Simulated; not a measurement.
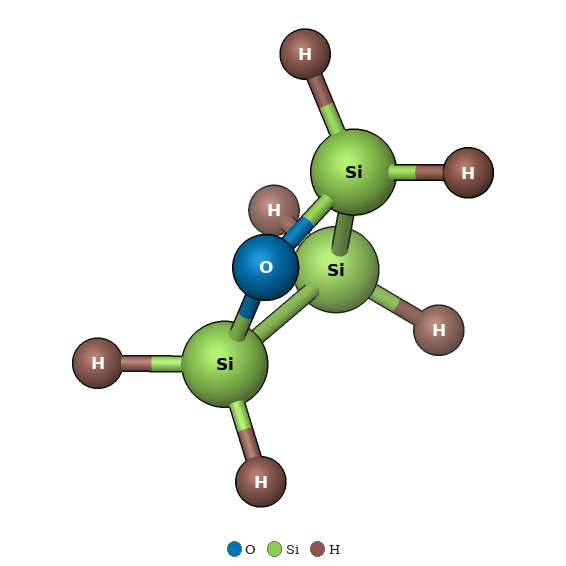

The picture shows the input geometry.

Input:

```yaml
crystal:
  periodic: [false, false, false]
  atoms:
    - {symbol: O, position_ang: [-0.205722, 1.495506, -0.086790]}
    - {symbol: Si, position_ang: [-0.989759, 0.345909, -1.016803]}
    - {symbol: Si, position_ang: [0.202389, -1.365194, 0.079185]}
    - {symbol: Si, position_ang: [0.852466, 0.723112, 0.954776]}
    - {symbol: H, position_ang: [-0.713933, 0.562743, -2.461819]}
    - {symbol: H, position_ang: [-2.459622, 0.409806, -0.800947]}
    - {symbol: H, position_ang: [1.204187, -2.127248, -0.711045]}
    - {symbol: H, position_ang: [-0.559837, -2.281767, 0.966711]}
    - {symbol: H, position_ang: [0.503471, 1.016565, 2.370142]}
    - {symbol: H, position_ang: [2.249559, 1.169469, 0.709688]}
basis:
  gaussian: {orbitals: "6-31G*"}
hamiltonian: {xc: {name: r2SCAN}, dispersion: d4}
md: {timestep: 2 fs, n_steps: 50, ensemble: nvt_nose_hoover, temperature: 1000, initial_velocities: maxwell_boltzmann, seed: 589}
```

It was started with:

```sh
dft run in.yaml --threads 2 --pin off --events-out ev --progress --plain --max-ram 4352MiB
```

Output (its end):

```
mean field -25773.26061506 eV, -947.1498578600 hartree, gradient 6.9e-6 eV, S^2 0.000000; 1 other end points of the search recorded, 0 dependent functions left out
the calculation of the forces begins
reference -25773.26062752 eV, -947.1498583179 hartree; 28, 28 occupied and 56, 56 virtual orbitals, 1017 factors
md step    50: t =   100.00 fs  T =   404.5 K  F+E_penalty+E_count = -25773.32139675 eV  E_kin = 0.418332 eV  conserved = -25773.17810296 eV  (28 SCF iters, 5 dispersion substeps)
Total energy: -25773.32140921 eV, -947.1520920038 hartree
Atom 0 at    -0.479346     1.356091     0.204695 Å, force     1.309575    -0.448806    -0.977915 eV/Å
Atom 1 at    -0.917233     0.334487    -1.157746 Å, force     1.229090     1.654384     1.537922 eV/Å
Atom 2 at     0.130707    -1.329086     0.121041 Å, force     1.055760    -0.611551     0.101890 eV/Å
Atom 3 at     0.992434     0.737675     0.888803 Å, force    -3.545114    -0.062094     1.232551 eV/Å
Atom 4 at    -0.534641     0.957921    -2.480843 Å, force     0.416816    -0.609906     0.145811 eV/Å
Atom 5 at    -2.289391     0.625001    -1.087883 Å, force    -2.080352    -0.384118    -0.254965 eV/Å
Atom 6 at     1.168835    -2.285533    -0.520465 Å, force    -0.879305     0.150019     0.466654 eV/Å
Atom 7 at    -0.761397    -1.897198     1.265120 Å, force     0.547172     0.195427    -0.980860 eV/Å
Atom 8 at     0.834595     1.165628     2.340852 Å, force     0.257228    -0.497753    -0.310421 eV/Å
Atom 9 at     2.225467     1.302971     0.528419 Å, force     1.689131     0.614397    -0.960668 eV/Å
Dipole moment:     0.168359    -0.397262    -0.182037 e Å
```

The calculation finished and met its thresholds.

The run behind this (10 atoms in its input) took 2.8 min of wall time on 2 threads of Arm Neoverse V1. The host was shared with other jobs. The program was a development build.
